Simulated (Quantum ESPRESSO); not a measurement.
# PtS₂: electron bands

A single layer of PtS₂ with a hexagonal cell, 2.5 Å from its lowest to its highest nuclei, with a = 3.574 Å in the plane. The bands below were taken from a PBE calculation by Quantum ESPRESSO (a plane-wave cutoff of 1034 eV). Dots are the computed points. Zero is the top of the valence band.

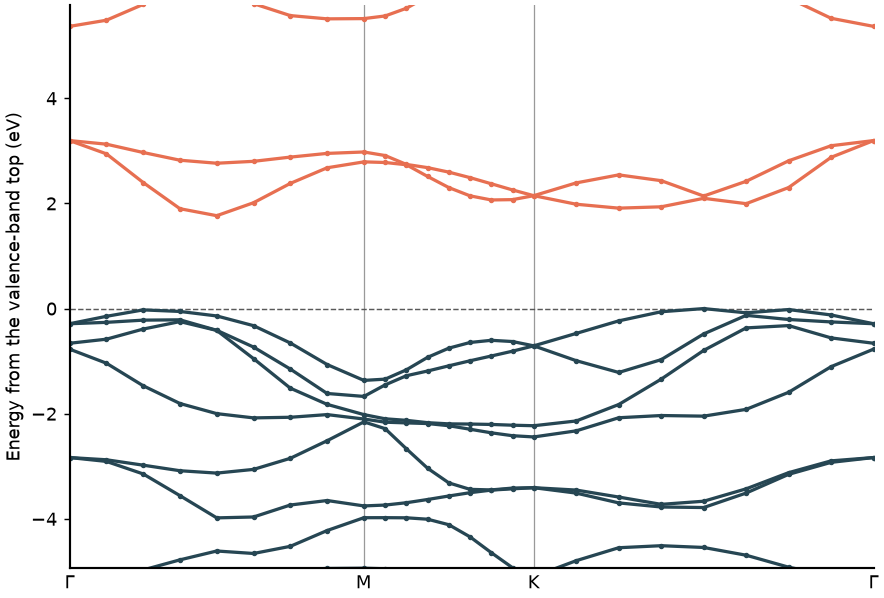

Along this path the valence-band top lies between K and Γ (about 50 % of the way from K) and the conduction-band bottom between Γ and M (about 50 % of the way from Γ). That makes an indirect gap of 1.77 eV. Vertical transitions start at 1.91 eV, between Γ and M (about 50 % of the way from Γ). Gaps from PBE tend to fall short of measured ones, often by a third or more. Spin–orbit coupling is left out.

Wall times in the study that this comes from, which may hold more runs than are used here (Quantum ESPRESSO's pw.x, PBE, PtS2, 3 atoms, cutoff 76 Ry), all on 8 MPI ranks of Arm Neoverse V1, shared host:

| run | k-mesh | wall time |
| --- | --- | --- |
| SCF | 12×12×1 | 18 s |
| bands at fixed density | – | 8.8 s |

Each time is that of one step. Some steps read the files of earlier runs, which need not all be listed here.

[This study's Quantum ESPRESSO runs used version 7.5.]
